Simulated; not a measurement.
A series of calculations on CH7F2NSi2

Part 1: Relaxation

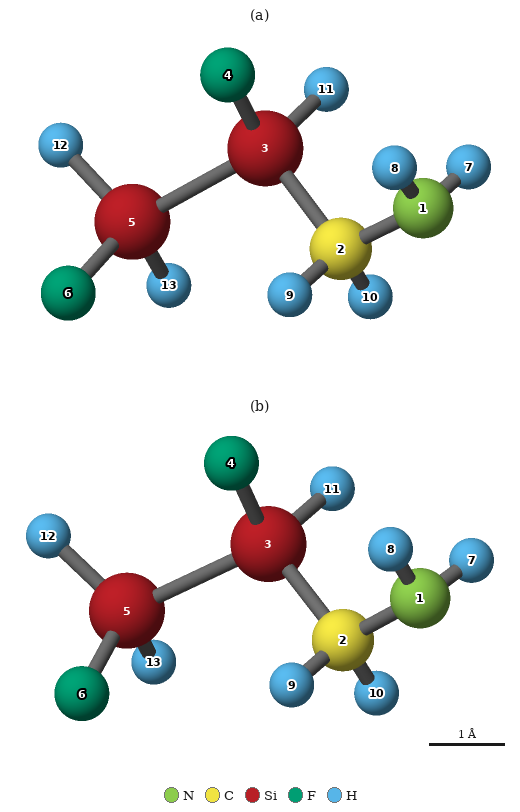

The structure of CH7F2NSi2 before (top) and after (bottom) a relaxation, at one scale.

The picture is a ball-and-stick view, seen at a tilt.

The run was meant to prepare an end point of a later path (inversion) calculation, from a guessed geometry; whether the relaxed structure still is that end point isn't judged here.

These are results of RKS BHLYP-D4/def2-SVP, not measurements. Settings: no spin polarisation; force threshold 0.015 eV/Å; at most 40 steps.

**Describe what moved and what it gained.**

The atom that moves furthest after the best rigid fit is H13 (0.37 Å). Largest moves by element: H 0.37 Å, F 0.23 Å, Si 0.15 Å, N 0.14 Å, C 0.05 Å. Near-neighbour distances that change, for instance: Si3–F4 1.536 → 1.629 Å, Si5–H12 1.520 → 1.478 Å, N1–H7 0.973 → 1.010 Å, Si5–H13 1.451 → 1.481 Å. Among the angles between lasting bonds that change: C2–Si3–Si5 108.1° → 113.1°, C2–Si3–F4 111.0° → 106.1°, Si3–Si5–F6 110.9° → 106.3°. After 13 accepted moves (14 points after the start) the energy has fallen by 32.5 kJ/mol. Largest force component: 3.3 eV/Å at the start, 0.011 eV/Å at the end. The line search rejected the trial step at point 6 of the run, counted from 0.

Part 2: Relaxation

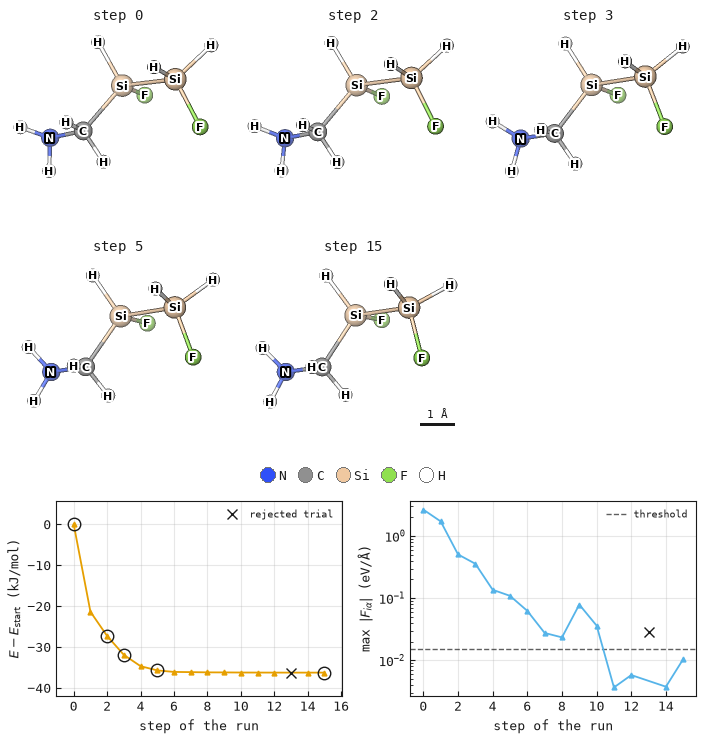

Frames of a relaxation of CH$_{7}$F$_{2}$NSi$_{2}$, marked on the history of the run. Style: ball-and-stick. Shown from a free direction.

The run was meant to prepare an end point of a later path (inversion) calculation, from a guessed geometry; whether the relaxed structure still is that end point isn't judged here.

Method: RKS BHLYP-D4/def2-SVP. (no spin polarisation; force threshold 0.015 eV/Å; at most 40 steps)

Q: Describe the path.

A: The energy falls by 36.2 kJ/mol in 14 accepted moves (15 points after the start). Largest force component: 2.7 eV/Å at the start, 0.011 eV/Å at the end. The line search rejected the trial step at point 13 of the run, counted from 0. The forces were under the threshold at step 11 (counted from 0), but the run went on from there. The largest moves after the best rigid fit, 0.53 Å, are those of H atoms. Largest moves by element: H 0.53 Å, F 0.47 Å, C 0.21 Å, Si 0.10 Å, N 0.10 Å. Near-neighbour distances that change, for instance: F–Si 1.536 → 1.622 Å, H–Si 1.520 → 1.479 Å, H–N 0.973 → 1.010 Å, H–Si 1.451 → 1.482 Å. Among the angles between lasting bonds that change: N–C–H 108.7° → 115.5°, Si–Si–F 110.9° → 105.9°, C–N–H 108.1° → 111.6°. Among other motions, groups turn about C–N by about 45°, Si–Si by about 25°. From step 0 to 2: an H atom moves most (0.12 Å), energy −27.3 kJ/mol. From step 2 to 3: an H atom moves most (0.20 Å), energy −4.62 kJ/mol. From step 3 to 5: an H atom moves most (0.32 Å), energy −3.78 kJ/mol. From step 5 to 15: an F atom moves most (0.23 Å), energy −0.55 kJ/mol.

```csv
step,"E − E(0), kJ/mol","largest force component, eV/Å",note
0,0.00,2.6504,
1,-21.35,1.7146,
2,-27.28,0.5055,
3,-31.90,0.3573,
4,-34.65,0.1365,
5,-35.68,0.1091,
6,-36.06,0.0625,
7,-36.10,0.0276,
8,-36.16,0.0234,
9,-36.18,0.0789,
10,-36.20,0.0362,
11,-36.21,0.0037,
12,-36.22,0.0058,
13,-36.22,0.0284,rejected
14,-36.23,0.0038,
15,-36.23,0.0105,
```

Part 3: Path

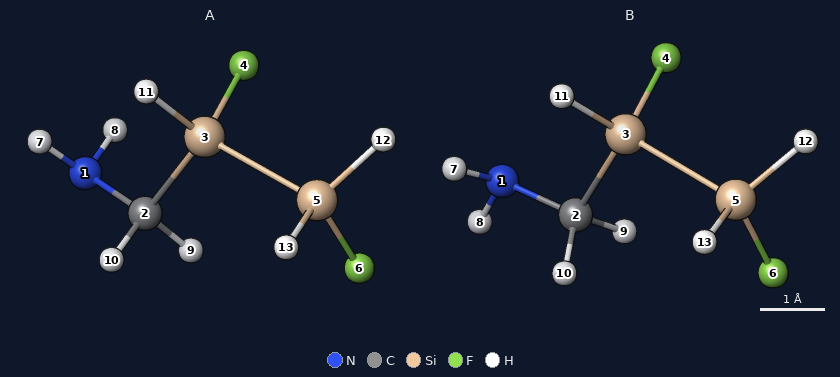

The two relaxed end points of a path for CH7F2NSi2. Style: ball-and-stick. Shown from a free direction.

Level of theory: RKS BHLYP-D4/def2-SVP.

Input
```yaml
crystal:
  periodic: [false, false, false]
  atoms:
    - { symbol: "N", position_ang: [-1.90016, -0.51308, -1.534464] }
    - { symbol: C, position_ang: [-0.714558, 0.198625, -1.074625] }
    - { symbol: Si, position_ang: [0.132164, -0.599133, 0.400679] }
    - { symbol: F, position_ang: [-1.034009, -0.846648, 1.511236] }
    - { symbol: Si, position_ang: [1.78245, 0.76203, 1.361723] }
    - { symbol: F, position_ang: [1.209645, 2.281444, 1.304055] }
    - { symbol: H, position_ang: [-1.669921, -1.444395, -1.851626] }
    - { symbol: H, position_ang: [-2.568497, -0.617355, -0.783853] }
    - { symbol: H, position_ang: [-0.991498, 1.224978, -0.807418] }
    - { symbol: H, position_ang: [-0.005021, 0.304199, -1.903949] }
    - { symbol: H, position_ang: [0.665889, -1.937263, 0.046684] }
    - { symbol: H, position_ang: [2.077678, 0.429592, 2.771583] }
    - { symbol: H, position_ang: [3.036337, 0.722208, 0.574775] }
basis:
  gaussian: { orbitals: def2-SVP }
hamiltonian:
  xc: { name: BHLYP }
  dispersion: d4
neb:
  order_check: false
  images: 5
  f_tol: 0.05
  max_iterations: 60
  initial_path: idpp
  final_atoms:
    - { symbol: "N", position_ang: [-1.8775787, -0.70067686, -1.36450147] }
    - { symbol: C, position_ang: [-0.85502223, 0.16372884, -0.8108073] }
    - { symbol: Si, position_ang: [0.08730819, -0.67128589, 0.57523824] }
    - { symbol: F, position_ang: [-0.88520119, -0.92104256, 1.84879423] }
    - { symbol: Si, position_ang: [1.82670971, 0.74696947, 1.25924739] }
    - { symbol: F, position_ang: [1.28779693, 2.26225258, 1.01793982] }
    - { symbol: H, position_ang: [-1.4727714, -1.48946724, -1.84783333] }
    - { symbol: H, position_ang: [-2.45858819, -0.21134614, -2.02992844] }
    - { symbol: H, position_ang: [-1.32538416, 1.04428484, -0.35736376] }
    - { symbol: H, position_ang: [-0.12694105, 0.56664631, -1.53875923] }
    - { symbol: H, position_ang: [0.59404818, -1.99624099, 0.14566905] }
    - { symbol: H, position_ang: [2.18423696, 0.60222813, 2.68677465] }
    - { symbol: H, position_ang: [3.04188596, 0.56915151, 0.43033016] }
```

Launched with:
```bash
dft run input.yaml --threads 2 --pin off --max-ram 3072MiB --backend cpu --events-out ev --progress --plain --runs-dir out
```

> Predict the minimum-energy path and its barrier.

The energy climbs by 4.45 kcal/mol to image 3 and then falls by 4.29 kcal/mol, so the end point sits at +0.16 kcal/mol. The motion is an umbrella inversion at N1. No bond forms or breaks between the ends. Among the angles between lasting bonds that change up to the highest image: H7–N1–H8 106.8° → 117.5°, C2–N1–H7 111.3° → 121.2°. The band converged in 5 iterations. The largest component of the band force went from 1.1 to 0.04 eV/Å. The climbing image converged on the top of the path. Its vibrational analysis gives one imaginary mode (655i cm⁻¹), as a transition state must have.

Energies of the converged images:

| image | path (Å) | E (kcal/mol) |
| --- | --- | --- |
| 0 | 0.00 | 0.00 |
| 1 | 0.37 | 0.16 |
| 2 | 0.74 | 0.99 |
| 3 | 1.11 | 4.45 |
| 4 | 1.46 | 1.16 |
| 5 | 1.81 | 0.33 |
| 6 | 2.16 | 0.16 |

The geometry at the top of the path:

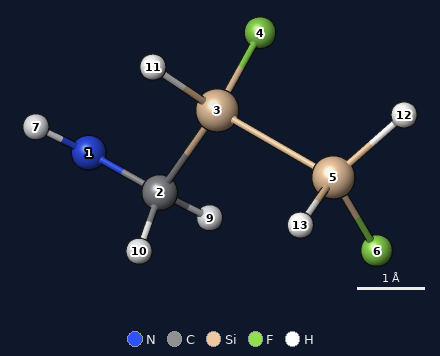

Wall time of the runs: BHLYP-D4/def2-SVP relaxation (2 runs, 13 atoms), 64 to 66 s each; BHLYP-D4/def2-SVP path search (13 atoms), 2 min; BHLYP-D4/def2-SVP vibrational analysis, 3.2 min. They ran on 2 threads of Arm Neoverse V2. The times give a sense of scale, and aren't a controlled comparison. The hosts were shared, so the times are rough. The program was a development build.
